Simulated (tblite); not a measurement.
**C$_{2}$H$_{8}$GeSSi: molecular dynamics (part 1 of 2)**

- system: C$_{2}$H$_{8}$GeSSi, SMILES CC(=S)[SiH2][GeH3]
- method: GFN2-xTB Langevin dynamics, gas phase (tblite 0.8.0)

It belongs to a series of runs on one base structure; here: H on Si replaced by C(S)CH3.

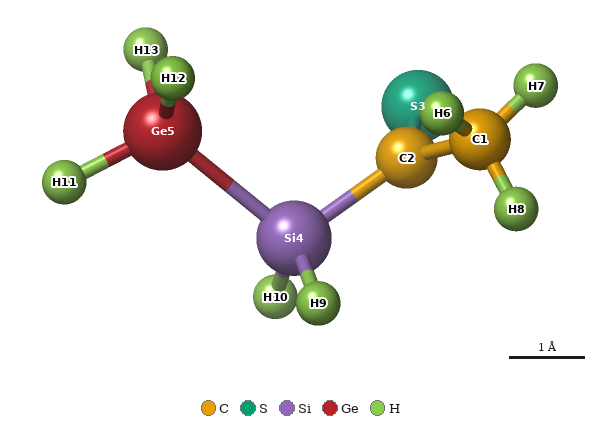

**Figure 1.** The starting structure (ball-and-stick view, seen at a tilt; atoms are numbered from 1 in the order of the input). Sticks mark near contacts. Bond lengths as drawn: C–C 1.48 Å, C–H 1.09 Å, C–S 1.63 Å, C–Si 1.90 Å, Ge–H 1.50 Å, Ge–Si 2.34 Å and H–Si 1.46 to 1.47 Å.

### Input file
```
{"job": {"kind": "md", "xc": "GFN2-xTB", "basis": "xTB", "temperature": 200, "steps": 2000, "every": 50}, "charge": 0, "multiplicity": 1}
C     -2.046987    -0.635700    -0.123789
C     -0.973079     0.121709    -0.814129
S     -0.805587     0.076460    -2.433510
Si     0.287887     1.116475     0.196393
Ge     2.183601    -0.233492     0.440486
H     -1.612500    -1.272537     0.648292
H     -2.622550    -1.244016    -0.818997
H     -2.715504     0.066526     0.376646
H     -0.332628     1.425512     1.491113
H      0.570655     2.348347    -0.536728
H      3.352099     0.471996     1.058991
H      1.985893    -1.429303     1.325959
H      2.724312    -0.811491    -0.828454
```

The first line tells a small driver script what to run in tblite; the rest is the geometry in Å.

Launched with:
```bash
OMP_NUM_THREADS=1 python <driver script> task.json out
```

### The program's output
```
t/fs     T/K      E/eV
    0.0   166.7   -414.25933
   25.0   126.3   -414.06677
   50.0   109.7   -414.03000
   75.0   150.4   -414.07035
  100.0   162.4   -414.02584
  125.0   203.4   -414.03053
  150.0   154.2   -413.91235
  175.0   232.5   -414.08839
  200.0   137.4   -413.99396
  225.0   167.7   -414.03218
  250.0   182.2   -414.08466
  275.0   186.1   -414.01990
  300.0   220.7   -414.05221
  325.0   217.1   -414.13002
  350.0   224.0   -414.08416
  375.0   195.1   -414.02004
  400.0   262.1   -413.96170
  425.0   279.2   -413.95857
  450.0   234.1   -413.90469
  475.0   210.9   -413.97094
  500.0   239.2   -413.93694
  525.0   239.8   -413.98255
  550.0   140.9   -413.93979
  575.0   163.8   -413.96223
  600.0   128.2   -413.91676
  625.0   195.9   -413.94858
  650.0   232.5   -413.97300
  675.0   231.8   -413.99870
  700.0   167.3   -413.93690
  725.0   190.0   -414.02571
  750.0   150.0   -413.99483
  775.0    91.4   -413.93921
  800.0   215.5   -414.03245
  825.0   195.5   -413.92752
  850.0   172.3   -413.96891
  875.0   132.6   -413.89264
  900.0   144.8   -414.00353
  925.0   146.3   -413.95992
  950.0   202.5   -414.06030
  975.0   139.3   -413.95274
 1000.0   175.9   -413.91048
```

### Trajectory as extended XYZ (Å, eV, eV/Å), 35 of the 41 frames kept, from step=0 to step=40
```
13
Properties=species:S:1:pos:R:3:forces:R:3 step=0 time_fs=0.0 energy=-414.25933 temperature=166.7
C    -2.0470   -0.6357   -0.1238    0.0027   0.0019  -0.0049
C    -0.9731    0.1217   -0.8141   -0.0040   0.0040   0.0025
S    -0.8056    0.0765   -2.4335   -0.0004   0.0008  -0.0063
Si    0.2879    1.1165    0.1964   -0.0023   0.0018  -0.0020
Ge    2.1836   -0.2335    0.4405    0.0034  -0.0010   0.0001
H    -1.6125   -1.2725    0.6483   -0.0011  -0.0048   0.0060
H    -2.6226   -1.2440   -0.8190    0.0012  -0.0006  -0.0030
H    -2.7155    0.0665    0.3766    0.0014  -0.0038   0.0054
H    -0.3326    1.4255    1.4911    0.0020   0.0050   0.0006
H     0.5707    2.3483   -0.5367    0.0006  -0.0001   0.0005
H     3.3521    0.4720    1.0590   -0.0019   0.0014   0.0017
H     1.9859   -1.4293    1.3260   -0.0032  -0.0016   0.0009
H     2.7243   -0.8115   -0.8285    0.0015  -0.0030  -0.0016
13
Properties=species:S:1:pos:R:3:forces:R:3 step=1 time_fs=25.0 energy=-414.06677 temperature=126.3
C    -2.0482   -0.6960   -0.1451   -0.2800  -0.8926  -0.9097
C    -0.9976    0.1434   -0.7898   -0.3337  -0.5110  -0.4285
S    -0.8342    0.0882   -2.4129    0.1010   0.1328  -0.0891
Si    0.2753    1.1539    0.1606   -0.2852   0.4363   1.2728
Ge    2.1642   -0.2329    0.4544   -0.0541  -0.1670   0.2596
H    -1.5762   -1.5363    0.4001   -0.1912   0.4507  -0.1337
H    -2.7742   -1.1593   -0.9040    1.0429   0.7347   0.9377
H    -2.5868   -0.0771    0.5457   -0.3554   0.0966   0.4418
H    -0.4073    1.6400    1.4969    0.5655  -0.4763  -1.0376
H     0.6674    2.3580   -0.5769   -0.0993  -0.1095  -0.0529
H     3.3357    0.5121    1.0266    0.0262   0.0587  -0.1269
H     2.0901   -1.3927    1.4393   -0.1543   0.1792  -0.2098
H     2.6569   -0.8847   -0.8079    0.0175   0.0673   0.0762
13
Properties=species:S:1:pos:R:3:forces:R:3 step=2 time_fs=50.0 energy=-414.03000 temperature=109.7
C    -2.0760   -0.7023   -0.1076    1.3563  -0.1217  -0.4618
C    -1.0323    0.2022   -0.7595   -0.9736  -1.1848  -1.1020
S    -0.8828    0.1005   -2.4188   -0.0312   0.2597   1.2576
Si    0.2535    1.1711    0.2056    0.9645   0.1577  -2.3345
Ge    2.1260   -0.2134    0.4720   -0.1042   0.0580  -0.0594
H    -1.5379   -1.6312    0.1807   -0.2143   0.4326  -0.0070
H    -2.8433   -1.0139   -0.8133   -0.0292   0.2565   0.0639
H    -2.4757   -0.2601    0.7875   -0.2368   0.1652   0.2054
H    -0.2422    1.5849    1.4312   -0.7565   0.5732   1.7255
H     0.5423    2.3473   -0.7002   -0.0860  -0.5232   0.5321
H     3.2884    0.5972    0.9801   -0.0140  -0.2103   0.0192
H     1.8155   -1.2522    1.5116    0.1738  -0.0097   0.0869
H     2.6468   -1.0262   -0.6809   -0.0490   0.1469   0.0742
13
Properties=species:S:1:pos:R:3:forces:R:3 step=4 time_fs=100.0 energy=-414.02584 temperature=162.4
C    -1.9906   -0.7224   -0.0613   -1.0961   0.8483  -0.1597
C    -1.0028    0.0433   -0.8257    0.2719   0.6154  -0.6541
S    -0.9442    0.0210   -2.4592    0.0700  -0.0369   0.2000
Si    0.1809    1.2020    0.1504   -0.1530  -0.3344   0.1011
Ge    2.0633   -0.1664    0.5010    0.3837   0.6262  -0.6778
H    -1.6358   -1.6672    0.2113    0.7849  -1.5624   0.2689
H    -2.9635   -0.9060   -0.5673    0.6194   0.3928   0.1628
H    -2.0916   -0.1701    0.8580   -0.6928   0.0582   0.4801
H    -0.4972    1.6271    1.4056    0.1207  -0.2196  -0.2052
H     0.3729    2.4249   -0.6032    0.1275   0.1014  -0.2204
H     3.2837    0.5672    1.0292   -0.1949  -0.1079  -0.1149
H     1.8278   -1.1855    1.5313   -0.0439  -0.5079   0.2507
H     2.5681   -0.8514   -0.7812   -0.1974   0.1268   0.5685
13
Properties=species:S:1:pos:R:3:forces:R:3 step=5 time_fs=125.0 energy=-414.03053 temperature=203.4
C    -1.9139   -0.7756    0.0102   -0.1432  -2.1307  -1.2005
C    -1.0490    0.0712   -0.8020    0.6966   0.5019  -0.7860
S    -1.0158    0.0005   -2.4487   -0.0751   0.0127   0.7137
Si    0.1688    1.1791    0.1387    0.7203   0.2918  -1.2146
Ge    2.0600   -0.1549    0.5101   -0.5976  -0.3049   0.6133
H    -1.3973   -1.7548    0.2378   -0.2480   0.7773  -0.2784
H    -2.7994   -1.0640   -0.5962    0.2381   0.2158   0.6789
H    -2.1201   -0.3469    0.9483   -0.6061   0.5571   0.9420
H    -0.5277    1.6285    1.3114   -0.1862   0.2517   0.4946
H     0.6485    2.2938   -0.7679   -0.4007  -0.5006   0.5192
H     3.1843    0.6376    1.0296    0.3425   0.1560   0.3284
H     1.9118   -1.3838    1.4048    0.0134   0.4207   0.0086
H     2.6437   -0.8050   -0.6482    0.2458  -0.2488  -0.8192
13
Properties=species:S:1:pos:R:3:forces:R:3 step=6 time_fs=150.0 energy=-413.91235 temperature=154.2
C    -1.8808   -0.8580    0.0083    1.1915  -1.0305   1.5945
C    -1.1083    0.1080   -0.7927    0.6279   0.1087  -0.2010
S    -1.0735   -0.0268   -2.4400   -0.0984   0.2101   0.8349
Si    0.1693    1.1889    0.1105   -0.3114   0.1336   0.7542
Ge    2.0666   -0.1421    0.5390    0.1780   0.6304  -1.2060
H    -1.1493   -1.7105    0.3323   -0.9951   1.2009  -0.5683
H    -2.5976   -1.2870   -0.6410   -0.9672  -0.6109  -0.2174
H    -2.3129   -0.5169    0.9932    0.3872   0.0579  -1.2308
H    -0.3840    1.6205    1.4466    0.0713  -0.1900  -0.5459
H     0.4078    2.3935   -0.6669    0.1135   0.0367  -0.1384
H     3.2101    0.6625    1.1061   -0.0079   0.0086  -0.2494
H     2.0535   -1.2402    1.4978   -0.2061  -0.6859   0.3179
H     2.5137   -0.7027   -0.8521    0.0167   0.1305   0.8556
13
Properties=species:S:1:pos:R:3:forces:R:3 step=7 time_fs=175.0 energy=-414.08839 temperature=232.5
C    -1.9413   -0.9453   -0.0402    0.4460   0.3585   1.4705
C    -1.0978    0.0181   -0.8173    0.0938   0.1564   1.3513
S    -1.1375    0.0113   -2.4192    0.0066   0.0553  -1.0286
Si    0.1521    1.2051    0.1010   -0.3989  -1.0157   0.0681
Ge    2.0684   -0.1341    0.5745   -0.6285   0.5638   1.1978
H    -1.2543   -1.6356    0.5007   -0.3078   0.1746  -0.4673
H    -2.6338   -1.5023   -0.6500   -0.0513  -0.1076  -0.2204
H    -2.5010   -0.4584    0.8051    0.3955  -0.1078  -0.8741
H    -0.6237    1.6985    1.2530    0.1877  -0.0562  -0.0034
H     0.5230    2.2961   -0.7582    0.0380   0.3440  -0.3279
H     3.2821    0.5969    1.0924   -0.1685   0.0698   0.0497
H     1.7832   -1.1344    1.7135    0.1584   0.2238  -0.4785
H     2.6508   -0.8638   -0.5262    0.2290  -0.6591  -0.7372
13
Properties=species:S:1:pos:R:3:forces:R:3 step=8 time_fs=200.0 energy=-413.99396 temperature=137.4
C    -1.9583   -0.9753   -0.0129   -0.3212   0.2770  -1.6255
C    -1.0688   -0.0099   -0.7858   -0.8380  -1.3558   0.7267
S    -1.1746    0.0082   -2.3959    0.0678   0.0982  -0.5903
Si    0.1235    1.1305    0.0952    0.4605   0.4400  -0.2220
Ge    2.0591   -0.0942    0.6138   -0.7030  -0.9688  -0.9016
H    -1.5400   -1.4646    0.8173    1.2110  -0.6960   0.7702
H    -2.4784   -1.7239   -0.6609    0.5819   0.6602   0.3081
H    -2.7048   -0.3729    0.4459   -0.9684   0.7315   0.1986
H    -0.5215    1.6315    1.2988   -0.1206   0.0221   0.2626
H     0.3275    2.2721   -0.8134    0.0591  -0.1539   0.1158
H     3.2042    0.6658    1.1008    0.5198   0.1791   0.2441
H     1.6655   -1.1228    1.6223    0.1074   0.0606   0.4270
H     2.5484   -1.1191   -0.4470   -0.0564   0.7058   0.2862
13
Properties=species:S:1:pos:R:3:forces:R:3 step=9 time_fs=225.0 energy=-414.03218 temperature=167.7
C    -2.0362   -1.0269    0.0027    0.0344   0.8440  -1.4376
C    -1.1414    0.0003   -0.7517   -1.1776  -1.7043   0.6450
S    -1.1854   -0.0227   -2.3732    0.0293   0.1501  -0.2396
Si    0.1092    1.0594    0.1435   -0.1663   0.8507   0.3117
Ge    2.0474   -0.0908    0.6497    0.2492   0.4205   1.0952
H    -1.6409   -1.3529    0.9220    0.9753  -0.2750   1.0190
H    -2.2164   -1.9093   -0.6328   -0.0353   0.4900   0.1375
H    -2.9963   -0.5843    0.2879    0.0641   0.1570  -0.4610
H    -0.5461    1.4249    1.4130    0.0156   0.0271  -0.0488
H     0.3397    2.2870   -0.6452   -0.0250  -0.2628   0.0914
H     3.1749    0.8245    1.1619   -0.3508  -0.2974  -0.3597
H     1.8830   -0.9811    1.8734   -0.0042   0.0287  -0.3280
H     2.5870   -0.9233   -0.4150    0.3911  -0.4286  -0.4251
13
Properties=species:S:1:pos:R:3:forces:R:3 step=11 time_fs=275.0 energy=-414.01990 temperature=186.1
C    -1.9531   -1.0852    0.0904   -1.8668  -0.8533   0.2976
C    -1.1450   -0.1696   -0.6948    0.1345   1.1897   0.0278
S    -1.3208    0.0000   -2.3119    0.0941  -0.1699   0.1849
Si    0.0012    1.0242    0.2585    0.0873  -0.6767   0.4354
Ge    2.0376   -0.1676    0.6417   -0.4496   0.2391  -0.1740
H    -1.8176   -1.0236    1.1900    0.1358  -0.1057  -0.7908
H    -1.8018   -2.0871   -0.3001    0.3879  -0.4279   0.3239
H    -3.0643   -0.9932   -0.1194    0.9806   0.4081   0.2231
H    -0.6263    1.3004    1.5940    0.1496  -0.0500  -0.4870
H     0.0381    2.2026   -0.5734    0.1894   0.3340  -0.0989
H     3.1075    0.8000    1.0547    0.0652  -0.1776   0.1513
H     1.9649   -1.3016    1.6386    0.0598   0.2699   0.0373
H     2.6176   -0.8668   -0.5436    0.0322   0.0203  -0.1306
13
Properties=species:S:1:pos:R:3:forces:R:3 step=12 time_fs=300.0 energy=-414.05221 temperature=220.7
C    -1.9376   -1.2013    0.1237    0.1959  -0.0430  -1.3742
C    -1.2156   -0.1340   -0.6355    0.0491   0.2066  -0.3393
S    -1.4030    0.0321   -2.2636    0.0260  -0.0969   0.6494
Si    0.0190    0.9802    0.3000   -0.1224   0.3678  -0.4182
Ge    1.9870   -0.2200    0.6444    0.1633   0.1186  -0.1361
H    -1.8821   -1.1034    1.1794    0.1760   0.0776   0.7301
H    -1.5560   -2.1544   -0.2263    0.5060  -0.3315   0.2745
H    -2.9572   -1.2798   -0.2050   -0.7322   0.3758  -0.0101
H    -0.7130    1.2224    1.5254   -0.1279   0.1509   0.4342
H     0.3026    2.3106   -0.3484   -0.1804  -0.7139   0.1616
H     2.9945    0.7158    1.2966   -0.0285  -0.3014  -0.2854
H     2.0546   -1.4597    1.4840   -0.1262   0.0284   0.0692
H     2.4917   -0.7146   -0.6945    0.2012   0.1610   0.2442
13
Properties=species:S:1:pos:R:3:forces:R:3 step=13 time_fs=325.0 energy=-414.13002 temperature=217.1
C    -1.8667   -1.2262    0.1436    0.1820  -0.4363  -0.1004
C    -1.2589   -0.1065   -0.5885    0.4848   0.2480  -0.8466
S    -1.4830    0.1020   -2.2044    0.0383   0.0229   0.5797
Si   -0.0085    0.9538    0.3831    0.1033   0.1153  -0.6116
Ge    1.9490   -0.2636    0.6494    0.4115  -0.4413   0.4183
H    -1.8590   -0.9431    1.1773   -0.4457  -0.1419   0.6930
H    -1.2605   -2.1412    0.0653    0.0236   0.2345  -0.1399
H    -2.8497   -1.4803   -0.2354   -0.1869   0.0397   0.0726
H    -0.5432    1.2800    1.6785   -0.3236   0.0864   0.4770
H     0.2742    2.1789   -0.3520   -0.0507   0.0662  -0.0934
H     3.1025    0.4019    1.3541   -0.1945   0.1192   0.0766
H     1.8208   -1.5569    1.4667    0.0031   0.3004  -0.3258
H     2.6399   -0.6477   -0.6103   -0.0452  -0.2133  -0.1996
13
Properties=species:S:1:pos:R:3:forces:R:3 step=14 time_fs=350.0 energy=-414.08416 temperature=224.0
C    -1.8596   -1.2615    0.1080    0.4682  -0.4733   0.4110
C    -1.2289   -0.0824   -0.5474   -0.4667  -0.4884  -0.7741
S    -1.5356    0.2247   -2.1376    0.1697  -0.0387   0.6316
Si   -0.0378    0.9887    0.4292   -0.2038   0.0698   0.7737
Ge    1.9210   -0.2948    0.6549    0.2694   0.3728  -0.4673
H    -2.0705   -0.9940    1.1657   -0.4813  -0.1767  -0.7067
H    -1.1038   -2.0901    0.2338   -0.5649   0.6293  -0.4652
H    -2.7203   -1.6353   -0.4937    0.5880   0.2373   0.7865
H    -0.7566    1.2410    1.7588    0.5098  -0.1012  -0.7194
H     0.1152    2.1931   -0.3532    0.1003   0.3243  -0.0425
H     3.0449    0.3446    1.4487   -0.2109  -0.1758  -0.1092
H     1.5886   -1.5608    1.3340    0.0341  -0.4012   0.3162
H     2.5930   -0.7859   -0.6323   -0.2120   0.2219   0.3654
13
Properties=species:S:1:pos:R:3:forces:R:3 step=15 time_fs=375.0 energy=-414.02004 temperature=195.1
C    -1.8562   -1.3793    0.0832    0.9498   1.6704   1.1879
C    -1.1979   -0.1069   -0.5000   -1.1060  -1.0622   0.1757
S    -1.5378    0.2903   -2.0475    0.1484   0.0173   0.1786
Si   -0.0375    0.9960    0.5197    0.0095   0.1820  -0.4555
Ge    1.8612   -0.3225    0.6825    0.3663  -0.8831   0.2796
H    -2.2993   -1.1468    1.0833   -0.2851   0.2128  -0.9034
H    -1.0718   -2.0453    0.4302    0.3032  -0.4173  -0.6127
H    -2.5559   -1.8256   -0.6009   -0.0304  -0.1191  -0.0356
H    -0.5955    1.1924    1.8282   -0.3418   0.0343   0.5693
H     0.1213    2.3356   -0.0891    0.0116  -0.4059  -0.0023
H     3.0374    0.1201    1.5184   -0.1010   0.0866  -0.1831
H     1.6593   -1.7520    1.2523   -0.1231   0.5513  -0.0811
H     2.4005   -0.7231   -0.6513    0.1984   0.1330  -0.1173
13
Properties=species:S:1:pos:R:3:forces:R:3 step=16 time_fs=400.0 energy=-413.96170 temperature=262.1
C    -1.7651   -1.3998    0.1080    0.3607   1.0778  -0.0523
C    -1.2747   -0.0760   -0.4384   -0.5884  -1.5013   0.3772
S    -1.5275    0.2941   -1.9826   -0.1569   0.3116  -0.7625
Si   -0.1389    0.9039    0.6505    0.0015   0.9158   0.1285
Ge    1.7941   -0.3467    0.6946    0.9766   0.8032  -0.6759
H    -2.3779   -1.2407    0.9692   -1.1059   0.3896   0.2643
H    -0.9476   -1.8790    0.6060    0.9078  -0.7404  -0.3120
H    -2.2506   -1.9963   -0.6453   -0.0459  -0.2230  -0.0445
H    -0.8022    0.9276    1.9670    0.0950   0.1990  -0.0715
H     0.0449    2.1849   -0.0719   -0.0583  -0.2125   0.4098
H     2.9099    0.4509    1.3799   -0.2820  -0.4370   0.0347
H     1.6522   -1.6736    1.3335    0.2390  -0.2999   0.0412
H     2.4236   -0.4559   -0.7228   -0.3434  -0.2828   0.6629
13
Properties=species:S:1:pos:R:3:forces:R:3 step=18 time_fs=450.0 energy=-413.90469 temperature=234.1
C    -1.7998   -1.4928    0.1599   -0.7288  -1.6334  -0.0692
C    -1.2674   -0.2595   -0.3678    0.6756   1.4346   1.5533
S    -1.4004    0.2420   -1.8835   -0.1644   0.1191  -1.0589
Si   -0.3160    0.7976    0.9043    0.2403  -0.0689  -0.5168
Ge    1.7333   -0.3631    0.6778   -0.3755  -0.0856   0.3668
H    -2.8129   -1.3507    0.5907    0.6879   0.1010   0.1724
H    -1.1197   -2.0227    0.8844   -0.7447   0.6527  -0.5958
H    -1.9827   -2.1075   -0.7161   -0.0091  -0.7504   0.0082
H    -0.9349    0.4595    2.1777   -0.0870   0.1651   0.2374
H    -0.4189    2.2027    0.4777    0.0933  -0.2181   0.1964
H     2.7548   -0.0323    1.7887   -0.1121  -0.1855  -0.6639
H     1.4384   -1.8606    0.8439    0.1883   0.3422   0.0871
H     2.2177   -0.3403   -0.7490    0.3362   0.1272   0.2829
13
Properties=species:S:1:pos:R:3:forces:R:3 step=19 time_fs=475.0 energy=-413.97094 temperature=210.9
C    -1.8677   -1.5620    0.1232   -1.7274  -0.8108  -0.8039
C    -1.2855   -0.2935   -0.3026    0.7050   1.3287  -0.1570
S    -1.2866    0.2201   -1.8744   -0.0871  -0.3356   0.8229
Si   -0.2902    0.7434    0.9917   -0.0206   0.4095  -0.3998
Ge    1.7430   -0.3428    0.6529    0.3128  -0.0767  -0.2303
H    -2.9904   -1.3778    0.3192    1.5641  -0.3045   0.1512
H    -1.3668   -2.0569    0.9595   -0.2807   0.4024   0.0240
H    -1.8695   -2.2609   -0.7378   -0.0032   0.1608   0.3761
H    -0.8513    0.5541    2.3257   -0.0987  -0.0618   0.0605
H    -0.1599    2.1949    0.6934   -0.2272  -0.4745  -0.0176
H     2.9733   -0.3545    1.5305   -0.2820  -0.0063   0.1057
H     1.3184   -1.7775    0.5233    0.3029  -0.1758  -0.0029
H     2.3750   -0.0352   -0.6823   -0.1581  -0.0551   0.0710
13
Properties=species:S:1:pos:R:3:forces:R:3 step=20 time_fs=500.0 energy=-413.93694 temperature=239.2
C    -1.8988   -1.5809    0.0256   -1.5578   1.1555  -0.0901
C    -1.2631   -0.2667   -0.3070   -0.0004  -0.7651  -0.3658
S    -1.2168    0.1874   -1.8726    0.0208   0.2595  -0.0486
Si   -0.3030    0.6838    1.0145   -1.0454  -0.9752   0.7891
Ge    1.7330   -0.3328    0.6313    0.8078   0.3808   0.5450
H    -2.9795   -1.2951    0.2058    0.9132  -0.4703   0.1664
H    -1.4924   -2.0784    0.8652    0.3477  -0.0628   1.1859
H    -1.9248   -2.3173   -0.7462    0.1113  -0.1185  -0.9930
H    -0.9787    0.2870    2.3226    0.4421   0.2109  -0.5985
H    -0.4716    2.0911    0.8334    0.1151   0.6149  -0.1520
H     2.6531   -0.0214    1.8136   -0.1457  -0.3033  -0.1979
H     1.9544   -1.7636    0.2634   -0.1524  -0.0105   0.1119
H     2.4438    0.4170   -0.4282    0.1439   0.0843  -0.3524
```

Run time: the tblite run behind this (13 atoms in its input) took 42 s on one thread of Intel Xeon at 2.5 GHz, with a peak memory of 0.18 GiB. The host was shared, so the time is rough.
